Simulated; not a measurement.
# Lattice dynamics of ScCu (Pm-3m)

Wanted: vibrations and spectra of ScCu (Pm-3m); the cell is already relaxed. After the zone centre comes a 4×4×4 q mesh on a 16×16×16 k mesh.

Program: an electronic-structure code. Level of theory: DFT PBEsol, scalar-relativistic, plane waves, PAW; PAW set soft_1. Results are calculated unless marked as measured.

## Step 1: Starting point

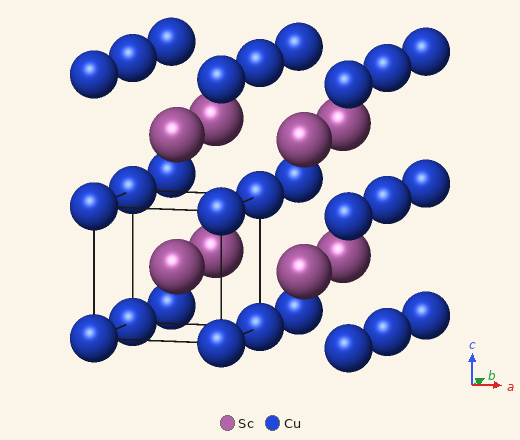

The cell as given, slightly off an axis (scandium purple, copper blue). 2×2×2 cells are drawn. Some periodic images of atoms are drawn too.

## Step 2: Zone-centre response

The cell comes from relaxations at this level that are not shown. The zone centre comes first: it holds the modes that light can see, as far as symmetry allows. No field response is asked, since the mesh shows no gap.

input.yaml reads:

```yaml
crystal:
  lattice:
    - [3.2090828088, 0.0, 0.0]
    - [0.0, 3.2090828088, 0.0]
    - [0.0, 0.0, 3.2090828088]
  atoms:
    - { symbol: Sc, position: [0.5, 0.5, 0.5] }
    - { symbol: Cu, position: [0.0, 0.0, 0.0] }
kpoints:
  mp_grid: { grid: [16, 16, 16] }
hamiltonian:
  xc: pbesol
  pseudopotentials: { kind: paw, paw: { folder: soft_1 }, xc_functional: pbe }
scf:
  occupations: { method: methfessel_paxton, width: 0.2 }
output:
  eigenvalues: true
phonons:
  method: dfpt
```

Started as:

```console
$ dft run input.yaml --threads 4 --pin off --max-ram 10240MiB --backend cpu --events-out ev --progress --plain --runs-dir out
```

Numbers of over 12 decimals in the logs are rounded to 6 here.

The log of the run:

```text
Engine: dft, aarch64-unknown-linux-gnu
Pseudopotentials: kind: paw
Pseudopotential: Sc, paw, valence charge 11, recommended cutoff 420 eV (normal), soft_1/Sc.paw
Pseudopotential: Cu, paw, valence charge 19, recommended cutoff 420 eV (normal), soft_1/Cu.paw
Functional definition: PBEsol
  exchange = pbesol_x
  correlation = pbesol_c
Crystal: 2 atoms, lattice volume = 33.048 Å³
Basis set: ecut = 420 eV, 619 PW (Γ), exchange–correlation on 48×48×48 points (8 copies of the dense FFT grid, shifted against one another)
Bands: 19, of which v1, the nominal top of the filled ones, is band 15 counted from 1 (14 counted from 0)
Symmetry: 48 space group operations
k-points: 405 of 4096 (irreducible under 8 space group operations, time reversal used)
Non-local potential: Sc, projectors of the file, l = 0: 3, l = 1: 2, l = 2: 3, l = 3: 1
Non-local potential: Cu, projectors of the file, l = 0: 3, l = 1: 2, l = 2: 3, l = 3: 1
PAW form: soft (Blöchl's): semilocal exchange-correlation on the pseudo side does not see the compensation charge
PAW frozen core: Sc, regenerated for the run's functional, and the local potential with it (the file was generated under x = pbe(κ = 0.804, μ = 0.219515), c = pbe(β = 0.066725))
PAW frozen core: Cu, regenerated for the run's functional, and the local potential with it (the file was generated under x = pbe(κ = 0.804, μ = 0.219515), c = pbe(β = 0.066725))
PAW one-centre angular grid: Sc, 590 points (default); XC on 64 Gauss nodes
PAW one-centre angular grid: Cu, 590 points (default); XC on 64 Gauss nodes
Initial density: superposition of atomic densities (chi_scale 0.1, normalization cell, long waves kept (reshape's long-wave potential 0.00 eV rms))
Initial wavefunctions: pseudopotential atomic-orbital guess
Functional: x = pbesol(κ = 0.804, μ = 0.123457), c = pbesol(β = 0.046)
SCF iter   1: F=—  HF=-8710.504558 eV  |F-HF|=—  |Δ(HF+E_count)|=         —  Δρ=9.66e-1  dr2=2.61e2  ethr=3.10e-3  ⟨swp⟩=4.5  Hψ=59973  notcnv=0
automatic band count: the SCF goes on with 23 bands, as 19 were too few: they end inside the smearing window of the response
preconditioner: auto → none  [metal: Δε(μ)=0.007 eV  Ē_g=6.234 eV  σ=0.200 eV  W_gap=0.03  n_scr=6 (ndim 8)  ℏωp=24.2 eV  f_vac=0.000  D(μ)=7.77/eV (n_scr^D=170)  sad-step TF]
SCF iter   2: F=—  HF=-8704.230089 eV  |F-HF|=—  |Δ(HF+E_count)|=    6.27e0  S|Δr|=    0.00e0  Δρ=5.11e-1  dr2=7.62e1  ethr=3.10e-3  ⟨swp⟩=2.2  Hψ=20977  notcnv=0  defer=446
SCF iter   3: F=—  HF=-8701.594138 eV  |F-HF|=—  |Δ(HF+E_count)|=    2.64e0  S|Δr|=    0.00e0  Δρ=1.89e-1  dr2=1.14e1  ethr=3.10e-3  ⟨swp⟩=2.0  Hψ=16178  notcnv=0  defer=512
SCF iter   4: F=—  HF=-8701.009369 eV  |F-HF|=—  |Δ(HF+E_count)|=   5.85e-1  S|Δr|=    0.00e0  Δρ=1.00e-1  dr2=3.03e0  ethr=3.10e-3  ⟨swp⟩=2.0  Hψ=14675  notcnv=0  defer=604
SCF iter   5: F=—  HF=-8700.775005 eV  |F-HF|=—  |Δ(HF+E_count)|=   2.34e-1  S|Δr|=    0.00e0  Δρ=4.38e-2  dr2=6.31e-1  ethr=3.10e-3  ⟨swp⟩=1.9  Hψ=11029  notcnv=0  defer=650
SCF iter   6: F=—  HF=-8700.719567 eV  |F-HF|=—  |Δ(HF+E_count)|=   5.54e-2  S|Δr|=    0.00e0  Δρ=2.59e-2  dr2=2.03e-1  ethr=2.10e-3  ⟨swp⟩=1.1  Hψ=12175  notcnv=0  defer=646
SCF iter   7: F=—  HF=-8700.699151 eV  |F-HF|=—  |Δ(HF+E_count)|=   2.04e-2  S|Δr|=    0.00e0  Δρ=1.18e-2  dr2=4.58e-2  ethr=6.77e-4  ⟨swp⟩=1.0  Hψ=8626  notcnv=0  defer=649
SCF iter   8: F=—  HF=-8700.692661 eV  |F-HF|=—  |Δ(HF+E_count)|=   6.49e-3  S|Δr|=    0.00e0  Δρ=1.16e-3  dr2=3.96e-4  ethr=1.53e-4  ⟨swp⟩=1.2  Hψ=9107  notcnv=0  defer=649
SCF iter   9: F=—  HF=-8700.692632 eV  |F-HF|=—  |Δ(HF+E_count)|=   2.81e-5  S|Δr|=    0.00e0  Δρ=4.53e-4  dr2=5.93e-5  ethr=1.32e-6  ⟨swp⟩=1.3  Hψ=11961  notcnv=0  defer=714
SCF iter  10: F=—  HF=-8700.692627 eV  |F-HF|=—  |Δ(HF+E_count)|=   5.29e-6  S|Δr|=    0.00e0  Δρ=1.20e-5  dr2=2.56e-8  ethr=1.98e-7  ⟨swp⟩=1.7  Hψ=9847  notcnv=0  defer=714
SCF iter  11: F=—  HF=-8700.692624 eV  |F-HF|=—  |Δ(HF+E_count)|=   3.16e-6  S|Δr|=    0.00e0  Δρ=4.11e-6  dr2=4.24e-9  ethr=8.54e-11  ⟨swp⟩=2.2  Hψ=12628  notcnv=0  defer=714
SCF iter  12: F=—  HF=-8700.692624 eV  |F-HF|=—  |Δ(HF+E_count)|=  7.46e-11  S|Δr|=    0.00e0  Δρ=9.04e-7  dr2=1.21e-10  ethr=1.41e-11  ⟨swp⟩=2.1  Hψ=10298  notcnv=0  defer=714
SCF iter  13: F=—  HF=-8700.692624 eV  |F-HF|=—  |Δ(HF+E_count)|=  4.18e-11  S|Δr|=    0.00e0  Δρ=2.86e-7  dr2=1.32e-11  ethr=1.00e-12  ⟨swp⟩=9.0  Hψ=39476  notcnv=0
SCF iter  14: F=-8700.692624 eV  HF=-8700.692624 eV  |F-HF|=1.82e-12  |Δ(HF+E_count)|=  3.64e-12  S|Δr|=    0.00e0  Δρ=2.80e-8  dr2=1.19e-13  ethr=1.00e-12  ⟨swp⟩=4.0  Hψ=26108  notcnv=0
SCF 1 converged in 14 iterations: F = -8700.692624 eV  dr2 = 1.19e-13
  greatest PAW one-centre occupation: 1.000 electrons in one spin orbital (limit 2), on the Cu atom at site 1 (counted from 0), in its partial waves of l = 0
DFPT response loops at Γ: preconditioner auto → Kerker (q_TF=auto, 2.685 Å⁻¹) (partly filled bands, converged f_vac=0.000); β = 1.00, the filter's whole step (`scf.mixing.beta` (0.50) is not read by the response loops under this deck's `scf.mixing.preconditioner`; to damp them name `kerker` or `kerker_dos`, under which they read `scf.mixing.beta`, and type it under 1.00, their step now; both keys bind the ground state too); Broyden in place of MSR1
SCF converged after 14 iterations
Stability not checked: this state was not tested for a lower state beside it, because cold or Methfessel-Paxton smearing, or corrected tetrahedra, fill the levels in a way that the test cannot read (fill_not_monotonic; see scf.lower_state_search)
Free energy (F): -8700.692624 eV
Harris-Foulkes:  -8700.692624 eV  (|F-HF|=1.82e-12)
Internal energy: -8700.695569 eV  (E = F + TS)
E sigma→0 (E₀):  -8700.693360 eV
Entropy (-TS):   0.002945 eV (1.472 meV/atom)
Fermi energy:    12.912419 eV
--- Per-component energies (eV) ---
  E_band       = -569.777028
  E_kinetic    = 471.019154
  E_local      = -6001.669797  (includes V_loc(G=0)·N_el)
  E_nonlocal   = 1031.040355
  E_hartree    = 2517.587908
  E_xc         = -154.376996
  E_vxc        = -194.899905  (∫ρ·V_xc dr)
  E_paw        = -2744.300354  (= ΣΔE_a)
  E_vpaw       = -910.443598  (= ΣTr[D̂ρ^β])
  E_aug_tail   = 0.000960  (compensation charges beyond the density's cutoff)
  E_ewald      = -3820.332027
  E_core_change = 0.335228  (= ΣΔE_core)
  E_smearing   = 0.002945  (= −TS)
  E_closure    = 0.000000  (closes the sum)
  Σ components = -8700.692624   (vs F -8700.692624, Δ=0.00e0)
--- Band table (eV; the first three rows and the last of 405) ---
  k-point 0: bands = [... 11 lower, 9.8670, 9.8670, 9.8670, 13.4689, 13.4689, 16.2702, 16.2702, 16.2702, ... 4 higher]
  k-point 1: bands = [... 11 lower, 9.8624, 9.8624, 9.8711, 13.4602, 13.4674, 16.1483, 16.1483, 16.2664, ... 4 higher]
  k-point 2: bands = [... 11 lower, 9.8492, 9.8492, 9.8825, 13.4346, 13.4420, 15.8466, 15.8466, 16.2554, ... 4 higher]
  k-point 404: bands = [... 11 lower, 10.2454, 10.2454, 11.3671, 11.3671, 11.3671, 16.1727, 17.0366, 17.0366, ... 4 higher]
--- Phonons (Γ-DFPT): 2 representative perturbations + reference, on 405 of 4096 k-points (Σ response iterations 7) ---
  k mesh reduced under 8 symmetry operations, with k and −k counted as one. Each operation leaves every solved perturbation unchanged. A smaller set is not used because it would not reduce the number of displacements times k-points to solve
  ASR residual: 3.877e-5 → 0.000e0 eV/Å²; symmetrization residual: 8.635e-6 eV/Å²
  ASR residual per site (eV/Å²): 3.88e-5 2.95e-5
  Γ frequencies (cm⁻¹): 0.00 0.00 0.00 193.85 193.85 193.85
  non-analytic LO–TO correction: not included (Born effective charges unavailable; polar crystals: no LO–TO splitting at Γ)
```

The job ended after 27 s (4 threads of Arm Neoverse V1, shared host; peak memory 1.1 GiB; 100 s of CPU time).

In the SCF lines HF is the Harris–Foulkes energy and dr2 the Hartree energy of the density residual, in eV; the loop may stop once dr2 is under the threshold and the program's other checks hold. Hψ counts applications of the Hamiltonian.

Numbers from this step:

| Property | Result |
| --- | --- |
| volume per atom | 16.52 Å³ |
| gap on the k-mesh | 0 eV |
| sum-rule residual before enforcement | 3.88e-5 eV/Å² |
| point group | m-3m |
| highest optical mode at the zone centre (no LO-TO term) | 193.8 cm⁻¹ |
| lowest optical zone-centre mode | 193.8 cm⁻¹ |

Patterns of degenerate modes are one choice out of their space. The modes at Γ (shares of kinetic energy by element, %):

| mode | frequency (cm⁻¹) | symmetry | Sc % | Cu % |
| --- | --- | --- | --- | --- |
| 1 | 0.0 | acoustic | 41 | 59 |
| 2 | 0.0 | acoustic | 41 | 59 |
| 3 | 0.0 | acoustic | 41 | 59 |
| 4 | 193.8 | T1u | 59 | 41 |
| 5 | 193.8 | T1u | 59 | 41 |
| 6 | 193.8 | T1u | 59 | 41 |

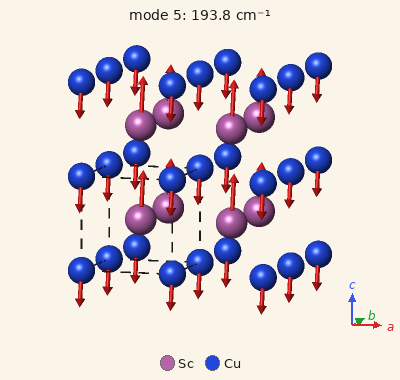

Displacement patterns of mode 5 at Γ; arrows are exaggerated. 2×2×2 cells are drawn. Some periodic images of atoms are drawn too.

Before it was imposed, the acoustic sum rule was missed by 3.9e-5 eV/Å². Small misses are needed for a sound result but don't prove that mesh and cutoff are converged. The lowest optical mode is real, 194 cm⁻¹.

(Part 1 of 2 ends here.)

[Logs are printed without paths, hosts, clocks, repeated set-up lines and the standing remarks that a program may print on its own settings, such as how far it seeks lower states.]

[Hosts, paths, dates, database ids (printed as entryN), source tags and the programs' standing remarks are cut or masked in the printed files.]
